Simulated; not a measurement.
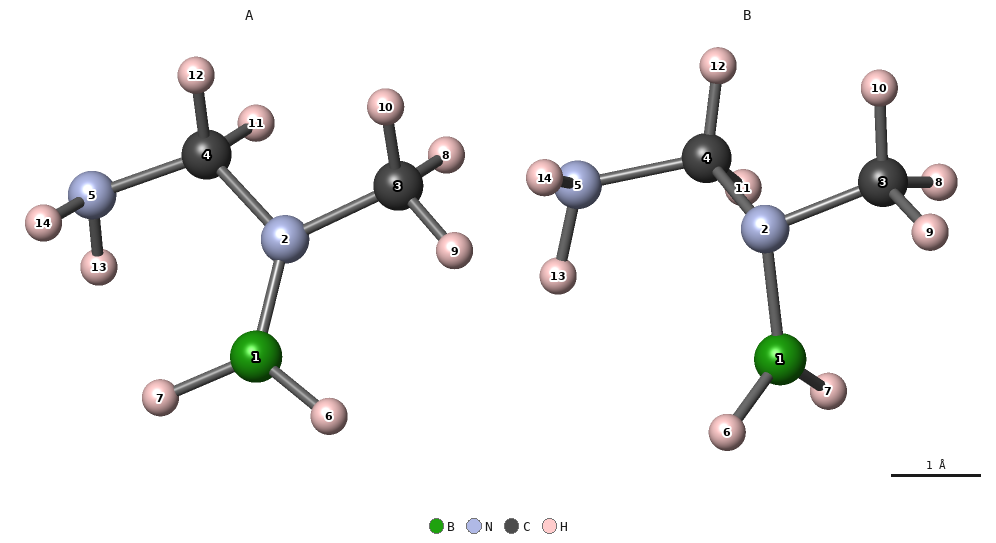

Two geometries of C2H9BN2 (coarse preliminary run), drawn at one scale. One is the start of a relaxation, the other its converged end. Style: ball-and-stick. Shown at a tilt.

These are results of RKS PBE-D4/def2-SVP, not measurements. (force threshold 0.03 eV/Å; at most 200 steps)

Which one is relaxed?

Structure A is the relaxed one. The start comes from a force field. The largest move after the best rigid fit is that of H7, 2.16 Å. Largest moves by element: H 2.16 Å, B 0.46 Å, N 0.37 Å, C 0.20 Å. Some distances before and after: B1–N2 1.513 → 1.398 Å, C3–H9 1.175 → 1.104 Å, N5–H13 1.092 → 1.027 Å, B1–H7 1.157 → 1.216 Å. Bond angles that change, for instance: B1–N2–C3 106.3° → 122.9°, B1–N2–C4 115.3° → 125.3°, N2–C4–N5 110.9° → 118.0°. Over 22 accepted moves (25 points after the start) the energy falls by 206.7 kJ/mol. The largest force component goes from 4.6 to 0.012 eV/Å. The line search rejected the trial steps at points 3, 21, 24 of the run, counted from 0. The run took 14 s on 4 threads of AMD EPYC 9R45 96-Core (shared host).
